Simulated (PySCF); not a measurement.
## Electronic structure of C$_{6}$H$_{12}$O$_{2}$Si (SMILES CC[C@H](OC)[SiH2]C=C=O) in real space

Input

```
{"job": {"kind": "nmr", "xc": "PBE0", "basis": "pcSseg-1"}, "charge": 0, "multiplicity": 1}
C     -2.209828    -1.137752    -0.347103
C     -1.641138    -0.031808     0.530035
C     -0.143509     0.178821     0.297708
O      0.164993     0.532972    -1.046892
C     -0.038797     1.881567    -1.376334
Si     0.981128    -1.348128     0.536555
C      2.739276    -0.699534     0.731189
C      3.005865     0.549337     0.564968
O      3.160783     1.694137     0.425306
H     -1.950933    -0.951269    -1.386395
H     -1.798194    -2.101957    -0.057653
H     -3.293258    -1.180086    -0.258552
H     -1.789173    -0.271830     1.584835
H     -2.176500     0.900378     0.327040
H      0.188544     0.990707     0.964430
H      0.549929     2.539457    -0.725282
H      0.294621     2.002941    -2.405808
H     -1.094498     2.166675    -1.304778
H      0.622879    -2.082133     1.760711
H      0.902304    -2.206671    -0.646133
H      3.516587    -1.408882     0.935331
```

Command:

```sh
OMP_NUM_THREADS=1 python probes_run.py task.json out
```

Geometry: GFN2-xTB.

Method: PBE0/pcSseg-1, SCF density, gas phase, non-relativistic in PySCF.

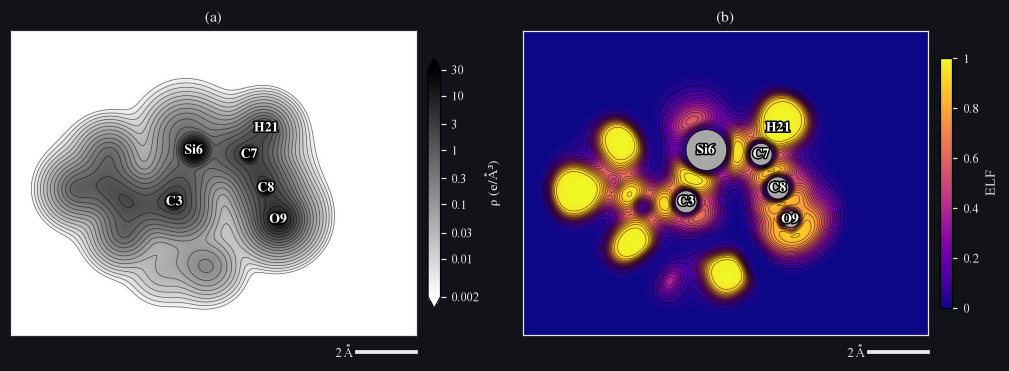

Figure 1. (a) total electron density; (b) ELF on the plane of atoms C8, C7 and H21. Grey discs cover the atomic cores in the ELF map.

Question: Read the bonding off the picture.

Answer: Atoms in the plane: C, Si, O and H.
C–O (1.16 Å): the density is about 3.6 e/Å³ at the midpoint; the ELF peaks at about 0.85 between the atoms: a multiple bond.
C–C (1.29 Å): the density is about 2.3 e/Å³ at the midpoint; the ELF peaks at about 0.90 between the atoms (a multiple bond).
C–Si (1.88 Å): ρ is about 0.87 e/Å³ halfway; the ELF peaks at about 0.95 between the atoms (localised, covalent bonding).
C–H (1.07 Å): ρ at the midpoint is about 2 e/Å³; the ELF climbs to about 1 towards the hydrogen, as it does in any bond to H (an ordinary covalent bond to hydrogen).
The ELF also peaks beside O9, away from the bonds: lone-pair regions.

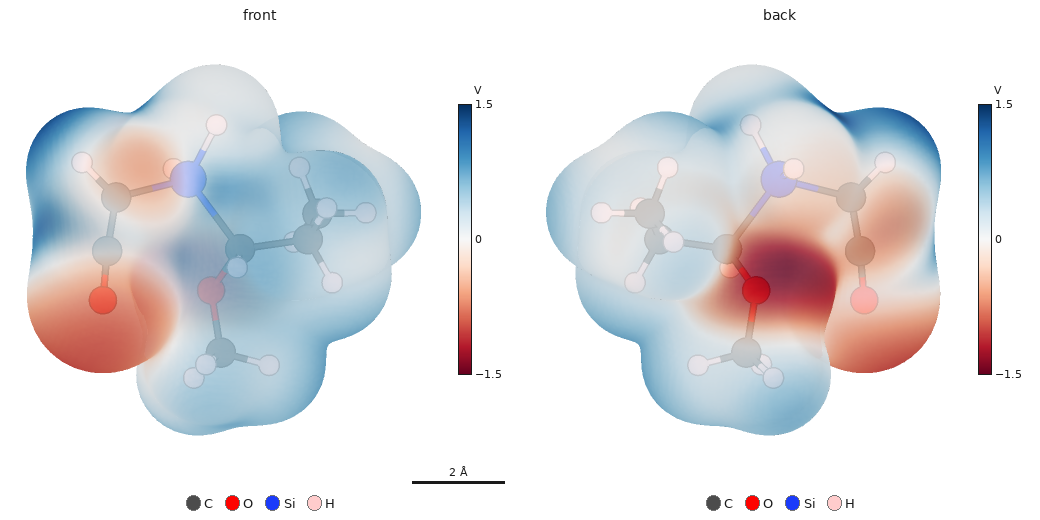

Figure 2. The molecular electrostatic potential painted on the density surface at 0.002 e/bohr³, seen from the front and from behind; the colour scale runs from red (negative) to blue (positive).

Question: Where is the surface potential most negative and most positive?

Answer: The most negative region (about −1.4 V) lies over O4, the most positive (about +1.3 V) over Si6 and H21. O4 is a likely acceptor of a hydrogen bond.

The PBE0/pcSseg-1 NMR shielding run behind this (21 atoms in its input) took 97 s of wall time on one thread of Arm Neoverse N1, with a peak memory of 0.99 GiB. The host was shared with other jobs.
